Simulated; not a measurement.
Ge (Fd-3m, No. 227): the input geometry of a calculation.

Space group Fd-3m:1 (No. 227). a = 5.760 Å, b = 5.760 Å, c = 5.760 Å, α = 90.00°, β = 90.00°, γ = 90.00°
```tsv
atom	site	symmetry	x	y	z
Ge	8a	-43m	0.0000	0.0000	0.0000
```

### What will an iDPC-like image along [210] show? Simulated as the projected potential of neutral atoms (B = 0.8 Å²) blurred by a 0.53 Å probe, the thin-sample limit of integrated differential phase contrast. The speckle of an amorphous layer was added.

The columns repeat on a centred rectangular net of 1.29 × 2.88 Å (plane group c2mm). All columns are alike (Ge). The shortest distance between visible columns is 1.29 Å in projection. Along the beam the structure repeats every 12.88 Å (by the cell; the image doesn't show it).

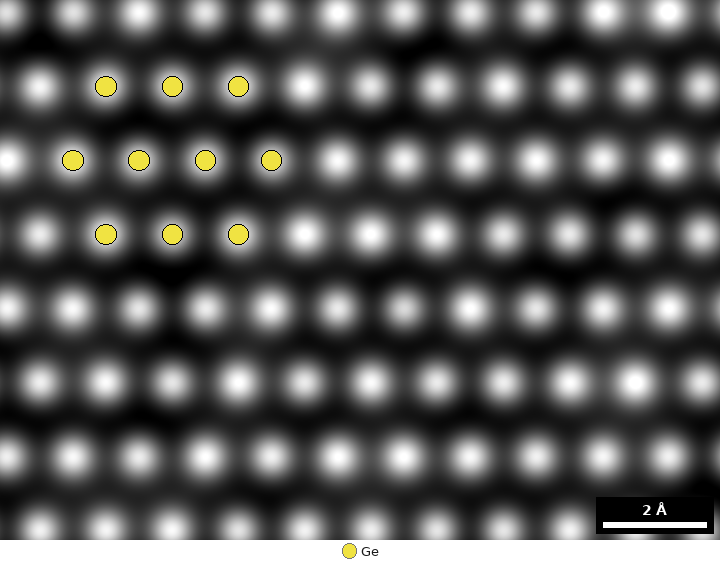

The simulated image, with the columns of the model marked in one corner.

Timing: a run of the calculation behind this (2 atoms in its input, 3 SCF iterations) needed 35 s on 4 threads (processor not recorded). The program was a development build.
